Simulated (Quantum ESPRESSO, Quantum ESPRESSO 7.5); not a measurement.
## 1T-PdTe2, 1 layer: a series in biaxial strain

Wanted: a table for 1T-PdTe2, 1 layer against biaxial strain, and what can be fitted to it.

Program: Quantum ESPRESSO 7.5. Level of theory: plane-wave DFT, PBE, GBRV ultrasoft pseudopotentials. Results are calculated unless marked as measured.

**1. Starting point**

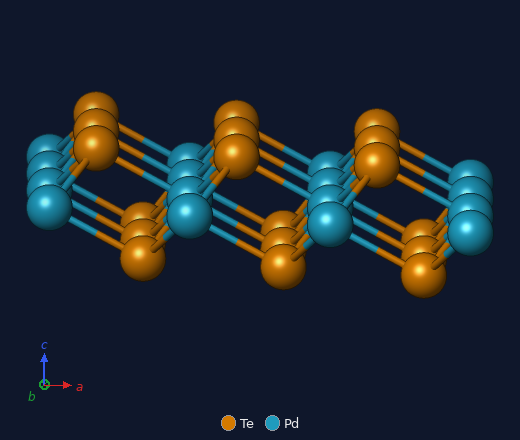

The cell as given, nearly edge on (tellurium orange, palladium blue). 3×3×1 cells are drawn. Some periodic images of atoms are drawn too.

The cell holds 3 atoms: 2 Te and 1 Pd. Its edges and angles: a = 4.030 Å, b = 4.030 Å, c = 17.541 Å, α = 90.0°, β = 90.0°, γ = 120.0°. It derives from PdTe2. Vacuum lies along c.

Coordinates:

```cif
data_structure
_symmetry_space_group_name_H-M 'P 1'
_symmetry_Int_Tables_number 1
_cell_length_a 4.0300
_cell_length_b 4.0300
_cell_length_c 17.5410
_cell_angle_alpha 90.000
_cell_angle_beta 90.000
_cell_angle_gamma 120.000
_cell_volume 246.71
loop_
_atom_site_label
_atom_site_type_symbol
_atom_site_fract_x
_atom_site_fract_y
_atom_site_fract_z
_atom_site_occupancy
Te1 Te 0.66667 0.33333 0.42757 1
Pd2 Pd 0.00000 0.00000 0.50000 1
Te3 Te 0.33333 0.66667 0.57243 1
```

Set-up: Cell and atoms are first relaxed; each strained cell is then held and the atoms relax in it. A periodic run with 15 Å of vacuum in the starting cell gives the vacuum levels, and bands follow along a path.

Members -2, -1, 0, 1 and 2 took the same steps and show in the table alone.

**2. Relaxing cell and ions of the reference**

What the set-up leaves free in this member is relaxed.

The input, ref.relax.in:

```
&control
  prefix = 'ref.relax'
  outdir = './out'
  pseudo_dir = './pseudo'
  nstep = 80
  forc_conv_thr = 0.0004
  calculation = 'vc-relax'
  etot_conv_thr = 1e-06
/
&system
  ibrav = 0
  nat = 3
  ntyp = 2
  ecutwfc = 50
  ecutrho = 250
  occupations = 'smearing'
  smearing = 'fd'
  degauss = 0.004
/
&electrons
  conv_thr = 1e-09
  mixing_beta = 0.4
  electron_maxstep = 120
  mixing_mode = 'plain'
/
&ions
/
&cell
  cell_dofree = '2Dxy'
  press_conv_thr = 0.3
/
ATOMIC_SPECIES
  Te  127.6000  te_pbe_v1.uspp.F.UPF
  Pd  106.4200  pd_pbe_v1.4.uspp.F.UPF
CELL_PARAMETERS angstrom
  4.03000000000000 0.00000000000000 0.00000000000000
  -2.01500000000000 3.49008237725129 0.00000000000000
  0.00000000000000 0.00000000000000 17.54099796667897
ATOMIC_POSITIONS crystal
  Te  0.666666666700 0.333333333300 0.427569743423
  Pd  0.000000000000 0.000000000000 0.500000000000
  Te  0.333333333300 0.666666666700 0.572430256577
K_POINTS automatic
  12 12 1 0 0 0
```

On the command line:

```console
$ OMP_NUM_THREADS=1 mpirun -n 4 pw.x -nk 4 -in ref.relax.in > ref.relax.out
```

The program printed:

```text
Program PWSCF v.7.5 starts
[citation notice left out]

     Parallel version (MPI & OpenMP), running on       4 processor cores
     Number of MPI processes:                 4
     Threads/MPI process:                     1

     MPI processes distributed on     1 nodes
[...]
Current dimensions of program PWSCF are:
     Max number of different atomic species (ntypx) = 10
     Max number of k-points (npk) =  40000
     Max angular momentum in pseudopotentials (lmaxx) =  4
     Message from routine setup:
     using ibrav=0 with symmetry is DISCOURAGED, use correct ibrav instead

     K-points division:     npool     =       4
     Subspace diagonalization in iterative solution of the eigenvalue problem:
     a serial algorithm will be used

     G-vector sticks info
     --------------------
     sticks:   dense  smooth     PW     G-vecs:    dense   smooth      PW
     Sum        1003     805    235               111065    79613   12447

     Using Slab Decomposition

     bravais-lattice index     =            0
     lattice parameter (alat)  =       7.6156  a.u.
     unit-cell volume          =    1664.9133 (a.u.)^3
     number of atoms/cell      =            3
     number of atomic types    =            2
     number of electrons       =        28.00
     number of Kohn-Sham states=           18
     kinetic-energy cutoff     =      50.0000  Ry
     charge density cutoff     =     250.0000  Ry
     scf convergence threshold =      1.0E-09
     mixing beta               =       0.4000
     number of iterations used =            8  plain     mixing
     energy convergence thresh.=      1.0E-06
     force convergence thresh. =      4.0E-04
     press convergence thresh. =      3.0E-01
     Exchange-correlation=  SLA  PW   PBX  PBC
                           (   1   4   3   4   0   0   0)
     nstep                     =           80

     celldm(1)=   7.615596  celldm(2)=   0.000000  celldm(3)=   0.000000
     celldm(4)=   0.000000  celldm(5)=   0.000000  celldm(6)=   0.000000

     crystal axes: (cart. coord. in units of alat)
               a(1) = (   1.000000   0.000000   0.000000 )
               a(2) = (  -0.500000   0.866025   0.000000 )
               a(3) = (   0.000000   0.000000   4.352605 )

     reciprocal axes: (cart. coord. in units 2 pi/alat)
               b(1) = (  1.000000  0.577350 -0.000000 )
               b(2) = (  0.000000  1.154701  0.000000 )
               b(3) = (  0.000000 -0.000000  0.229747 )

     PseudoPot. # 1 for Te read from file:
     ./pseudo/te_pbe_v1.uspp.F.UPF
     Pseudo is Ultrasoft + core correction, Zval =  6.0
     Generated by new atomic code, or converted to UPF format
     Using radial grid of  891 points,  5 beta functions with:
                l(1) =   0
                l(2) =   0
                l(3) =   1
                l(4) =   1
                l(5) =   2
     Q(r) pseudized with  6 coefficients,  rinner =    1.800   1.800   1.800
                                                       1.800   1.800

     PseudoPot. # 2 for Pd read from file:
     ./pseudo/pd_pbe_v1.4.uspp.F.UPF
     Pseudo is Ultrasoft + core correction, Zval = 16.0
     Generated by new atomic code, or converted to UPF format
     Using radial grid of  887 points,  6 beta functions with:
                l(1) =   0
                l(2) =   0
                l(3) =   1
                l(4) =   1
                l(5) =   2
                l(6) =   2
     Q(r) pseudized with  8 coefficients,  rinner =    1.130   1.130   1.130
                                                       1.130   1.130

     atomic species   valence    mass     pseudopotential
     Te                6.00   127.60000     Te( 1.00)
     Pd               16.00   106.42000     Pd( 1.00)

     12 Sym. Ops., with inversion, found

   Cartesian axes

     site n.     atom                  positions (alat units)
         1        Te     tau(   1) = (   0.5000000   0.2886751   1.8610422  )
         2        Pd     tau(   2) = (   0.0000000   0.0000000   2.1763025  )
         3        Te     tau(   3) = (  -0.0000000   0.5773503   2.4915628  )

     number of k points=    19  Fermi-Dirac smearing, width (Ry)=  0.0040
                       cart. coord. in units 2pi/alat
        k(    1) = (   0.0000000   0.0000000   0.0000000), wk =   0.0138889
        k(    2) = (   0.0000000   0.0962250   0.0000000), wk =   0.0833333
        k(    3) = (   0.0000000   0.1924501   0.0000000), wk =   0.0833333
        k(    4) = (   0.0000000   0.2886751   0.0000000), wk =   0.0833333
        k(    5) = (   0.0000000   0.3849002   0.0000000), wk =   0.0833333
        k(    6) = (   0.0000000   0.4811252   0.0000000), wk =   0.0833333
        k(    7) = (   0.0000000  -0.5773503   0.0000000), wk =   0.0416667
        k(    8) = (   0.0833333   0.1443376   0.0000000), wk =   0.0833333
        k(    9) = (   0.0833333   0.2405626   0.0000000), wk =   0.1666667
        k(   10) = (   0.0833333   0.3367877   0.0000000), wk =   0.1666667
[...]
k(   19) = (   0.3333333   0.5773503   0.0000000), wk =   0.0277778

     Dense  grid:   111065 G-vectors     FFT dimensions: (  40,  40, 180)

     Smooth grid:    79613 G-vectors     FFT dimensions: (  36,  36, 150)

     Estimated max dynamical RAM per process >     183.03 MB

     Estimated total dynamical RAM >     650.79 MB

     Initial potential from superposition of free atoms

     starting charge      27.4996, renormalised to      28.0000

     negative rho (up, down):  7.950E-02 0.000E+00
     Starting wfcs are   20 randomized atomic wfcs

     total cpu time spent up to now is        1.6 secs

     per-process dynamical memory:    86.3 Mb

     Self-consistent Calculation

     iteration #  1     ecut=    50.00 Ry     beta= 0.40
     Davidson diagonalization with overlap
     ethr =  1.00E-02,  avg # of iterations =  5.3

     negative rho (up, down):  7.797E-02 0.000E+00

     total cpu time spent up to now is        3.7 secs

     total energy              =    -250.35231092 Ry
     estimated scf accuracy    <       3.16342908 Ry

     iteration #  2     ecut=    50.00 Ry     beta= 0.40
[...]
negative rho (up, down):  8.022E-02 0.000E+00

[...]
total energy              =    -251.48604993 Ry
     estimated scf accuracy    <       3.02362931 Ry

     iteration #  3     ecut=    50.00 Ry     beta= 0.40
[...]
negative rho (up, down):  8.100E-02 0.000E+00

[...]
total energy              =    -251.68957457 Ry
[...]
0.00000000   0.00000000   0.00009554            0.00        0.00       14.05

     Energy error            =      4.8E-03 Ry
     Gradient error          =      3.3E-02 Ry/Bohr
     Cell gradient error     =      1.3E+01 kbar

     number of scf cycles    =   2
     number of bfgs steps    =   1

     enthalpy           old  =    -251.7350494467 Ry
     enthalpy           new  =    -251.7398912183 Ry

     CASE: enthalpy          _new < enthalpy          _old

     new trust radius        =       0.0507644678 bohr
     new conv_thr            =       0.0000000008 Ry

     new unit-cell volume =   1686.99317 a.u.^3 (   249.98660 Ang^3 )
     density =      2.40207 g/cm^3

CELL_PARAMETERS (angstrom)
   4.056634657  -0.000000000   0.000000000
  -2.028317328   3.513148667   0.000000000
   0.000000000   0.000000000  17.540997967

ATOMIC_POSITIONS (crystal)
Te               0.6666666667        0.3333333333        0.4246460402
Pd              -0.0000000000       -0.0000000000        0.5000000000
Te               0.3333333333        0.6666666667        0.5753539598

[...]
NEW-OLD atomic charge density approx. for the potential
     New effective cutoffs (rho, wfc):  249.65   49.98

     negative rho (up, down):  8.253E-02 0.000E+00

     total cpu time spent up to now is       42.1 secs

     per-process dynamical memory:    93.3 Mb

     Self-consistent Calculation

     iteration #  1     ecut=    50.00 Ry     beta= 0.40
     Davidson diagonalization with overlap
     ethr =  1.00E-06,  avg # of iterations =  6.2

     negative rho (up, down):  8.247E-02 0.000E+00

     total cpu time spent up to now is       45.1 secs

     total energy              =    -251.74326386 Ry
     estimated scf accuracy    <       0.00006971 Ry

[...]
iteration #  8     ecut=    50.00 Ry     beta= 0.40
[...]
negative rho (up, down):  8.238E-02 0.000E+00

[...]
End of self-consistent calculation

[...]
the Fermi energy is    -0.2301 ev

!    total energy              =    -251.74327897 Ry
     estimated scf accuracy    <          3.0E-10 Ry
     smearing contrib. (-TS)   =      -0.00012633 Ry
     internal energy E=F+TS    =    -251.74315264 Ry

     The total energy is F=E-TS. E is the sum of the following terms:
     one-electron contribution =    -782.39615888 Ry
     hartree contribution      =     395.88043830 Ry
     xc contribution           =     -60.19883134 Ry
     ewald contribution        =     194.97139928 Ry

     convergence has been achieved in   8 iterations

     negative rho (up, down):  8.238E-02 0.000E+00

     Forces acting on atoms (cartesian axes, Ry/au):

     atom    1 type  1   force =    -0.00000000   -0.00000000   -0.01996045
     atom    2 type  2   force =     0.00000000    0.00000000    0.00000000
     atom    3 type  1   force =    -0.00000000    0.00000000    0.01996045

     Total force =     0.028228     Total SCF correction =     0.000027

     Computing stress (Cartesian axis) and pressure

     negative rho (up, down):  8.238E-02 0.000E+00
          total   stress  (Ry/bohr**3)                   (kbar)     P=        6.95
   0.00004186   0.00000000   0.00000000            6.16        0.00        0.00
   0.00000000   0.00004186   0.00000000            0.00        6.16        0.00
  -0.00000000  -0.00000000   0.00005810           -0.00       -0.00        8.55

     Energy error            =      3.4E-03 Ry
     Gradient error          =      2.0E-02 Ry/Bohr
     Cell gradient error     =      6.2E+00 kbar

     number of scf cycles    =   3
     number of bfgs steps    =   2

     enthalpy           old  =    -251.7398912183 Ry
     enthalpy           new  =    -251.7432789744 Ry

     CASE: enthalpy          _new < enthalpy          _old

     new trust radius        =       0.0720312580 bohr
     new conv_thr            =       0.0000000005 Ry

     new unit-cell volume =   1700.80621 a.u.^3 (   252.03348 Ang^3 )
     density =      2.38256 g/cm^3

CELL_PARAMETERS (angstrom)
   4.073208589   0.000000000   0.000000000
  -2.036604295   3.527502113   0.000000000
   0.000000000   0.000000000  17.540997967

ATOMIC_POSITIONS (crystal)
Te               0.6666666667        0.3333333333        0.4224729997
Pd              -0.0000000000       -0.0000000000        0.5000000000
Te               0.3333333333        0.6666666667        0.5775270003

[...]
NEW-OLD atomic charge density approx. for the potential
     New effective cutoffs (rho, wfc):  249.59   49.97

     negative rho (up, down):  8.266E-02 0.000E+00

     total cpu time spent up to now is       59.5 secs

     per-process dynamical memory:    93.3 Mb

[...]
!    total energy              =    -251.74515260 Ry
[...]
Total force =     0.004958     Total SCF correction =     0.000026
[...]
number of bfgs steps    =   3
[...]
new trust radius        =       0.0103427966 bohr
[...]
!    total energy              =    -251.74520285 Ry
[...]
Total force =     0.002363     Total SCF correction =     0.000003
[...]
number of bfgs steps    =   4
[...]
new trust radius        =       0.0108825433 bohr
[...]
!    total energy              =    -251.74525634 Ry
[...]
Total force =     0.000333     Total SCF correction =     0.000001
[...]
number of bfgs steps    =   5
[...]
new trust radius        =       0.0119707977 bohr
[...]
!    total energy              =    -251.74532785 Ry
[...]
Total force =     0.001199     Total SCF correction =     0.000004
[...]
number of bfgs steps    =   6
[...]
new trust radius        =       0.0179561965 bohr
[...]
!    total energy              =    -251.74541714 Ry
[...]
Total force =     0.002145     Total SCF correction =     0.000003
[...]
number of bfgs steps    =   7
[...]
new trust radius        =       0.0269342948 bohr
[...]
!    total energy              =    -251.74549743 Ry
[...]
Total force =     0.002005     Total SCF correction =     0.000004
[...]
number of bfgs steps    =   8
[...]
new trust radius        =       0.0123792587 bohr
[...]
!    total energy              =    -251.74551512 Ry
[...]
Total force =     0.000890     Total SCF correction =     0.000006
[...]
number of bfgs steps    =   9
[...]
new trust radius        =       0.0024206328 bohr
[...]
!    total energy              =    -251.74551723 Ry
[...]
Total force =     0.000228     Total SCF correction =     0.000002
[...]
number of bfgs steps    =  10
[...]
new trust radius        =       0.0014409437 bohr
[...]
Self-consistent Calculation

     iteration #  1     ecut=    50.00 Ry     beta= 0.40
     Davidson diagonalization with overlap
     ethr =  1.00E-06,  avg # of iterations =  2.0

     Threshold (ethr) on eigenvalues was too large:
     Diagonalizing with lowered threshold

     Davidson diagonalization with overlap
     ethr =  7.25E-10,  avg # of iterations =  4.2

     negative rho (up, down):  8.197E-02 0.000E+00

     total cpu time spent up to now is      204.2 secs

     total energy              =    -251.74551745 Ry
     estimated scf accuracy    <       0.00000005 Ry

     iteration #  2     ecut=    50.00 Ry     beta= 0.40
[...]
[key lines of the parts left out:]
the Fermi energy is    -0.2206 ev
convergence has been achieved in   7 iterations
```

It took 4.2 min on 4 MPI ranks of Arm Neoverse V1, shared host; peak memory 0.78 GiB.

The steps of the relaxation:

| step | energy less that of the first step (eV) | largest force (eV/Å) | volume (Å³) |
| --- | --- | --- | --- |
| 1 | 0.0000 | 1.1866 | 246.71 |
| 2 | -0.0659 | 0.8500 | 248.34 |
| 3 | -0.1120 | 0.5132 | 249.99 |
| 4 | -0.1375 | 0.0901 | 252.03 |
| 5 | -0.1381 | 0.0430 | 252.07 |
| 6 | -0.1389 | 0.0061 | 251.78 |
| 7 | -0.1398 | 0.0218 | 251.14 |
| 8 | -0.1411 | 0.0390 | 250.04 |
| 9 | -0.1422 | 0.0365 | 248.41 |
| 10 | -0.1424 | 0.0162 | 247.66 |
| 11 | -0.1424 | 0.0041 | 247.62 |
| 12 | -0.1424 | 0.0001 | 247.67 |
| 13 | -0.1425 | 0.0001 | 247.67 |

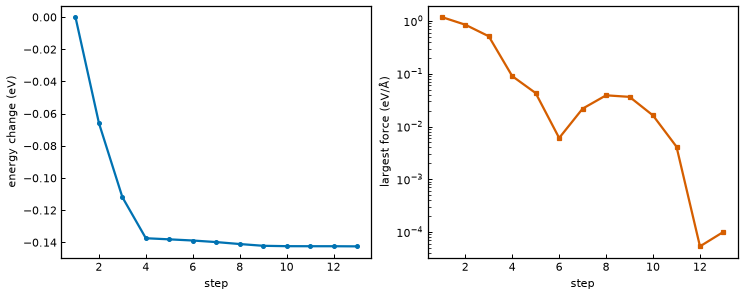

Energy and largest force along the relaxation.

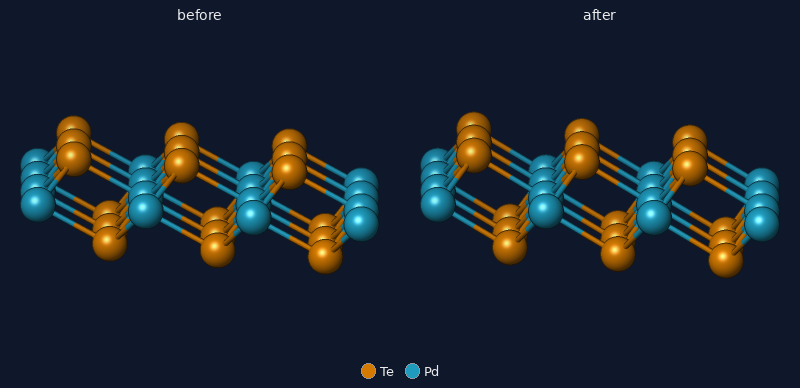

The structure before and after the relaxation, drawn at the same scale.

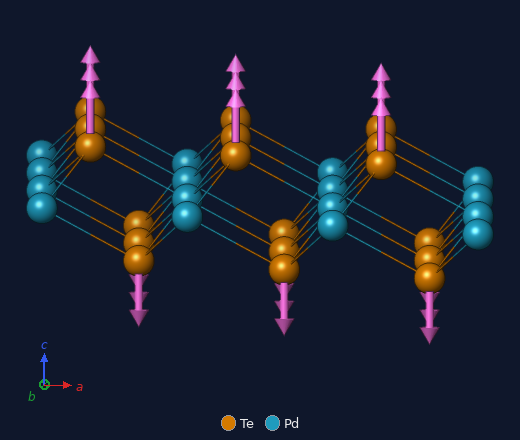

Displacements in the relaxation, exaggerated, measured against the changing cell; the longest in the cell stands for 0.12 Å. 3×3×1 cells are drawn. Some periodic images of atoms are drawn too.

| cell as run | before | after | change |
| --- | --- | --- | --- |
| a (Å) | 4.030 | 4.038 | +0.2 % |
| b (Å) | 4.030 | 4.038 | +0.2 % |

The atoms that moved most (Å, along periodic axes as changes of fractional coordinates times the final cell, across vacuum about the mean position):

| atom | dx | dy | dz | length |
| --- | --- | --- | --- | --- |
| Te3 | 0.000 | 0.000 | 0.120 | 0.120 |
| Te1 | 0.000 | 0.000 | -0.120 | 0.120 |

The relaxed structure:

```cif
data_structure
_symmetry_space_group_name_H-M 'P 1'
_symmetry_Int_Tables_number 1
_cell_length_a 4.0378
_cell_length_b 4.0378
_cell_length_c 17.5410
_cell_angle_alpha 90.000
_cell_angle_beta 90.000
_cell_angle_gamma 120.000
_cell_volume 247.67
loop_
_atom_site_label
_atom_site_type_symbol
_atom_site_fract_x
_atom_site_fract_y
_atom_site_fract_z
_atom_site_occupancy
Te1 Te 0.66667 0.33333 0.42071 1
Pd2 Pd 0.00000 0.00000 0.50000 1
Te3 Te 0.33333 0.66667 0.57929 1
```

 The last row is no step: it is a fresh SCF in the final cell with a new plane-wave basis, -0 meV from the row before.

Numbers from this step:

* free energy: -3425.1723 eV
* energy at zero smearing: -3425.1709 eV
* Fermi energy: -0.2218 eV

(Continued in part 2 of 7.)

[Logs are printed without paths, hosts, clocks, repeated set-up lines and the standing remarks that a program may print on its own settings, such as how far it seeks lower states.]

[Hosts, paths, dates, database ids (printed as entryN), source tags and the programs' standing remarks are cut or masked in the printed files.]

[Maps of the electrostatic potential energy from the unnamed code leave out the sawtooth potential of an applied field or a dipole correction, so their vacuum need not be flat; planar profiles and work functions include it.]
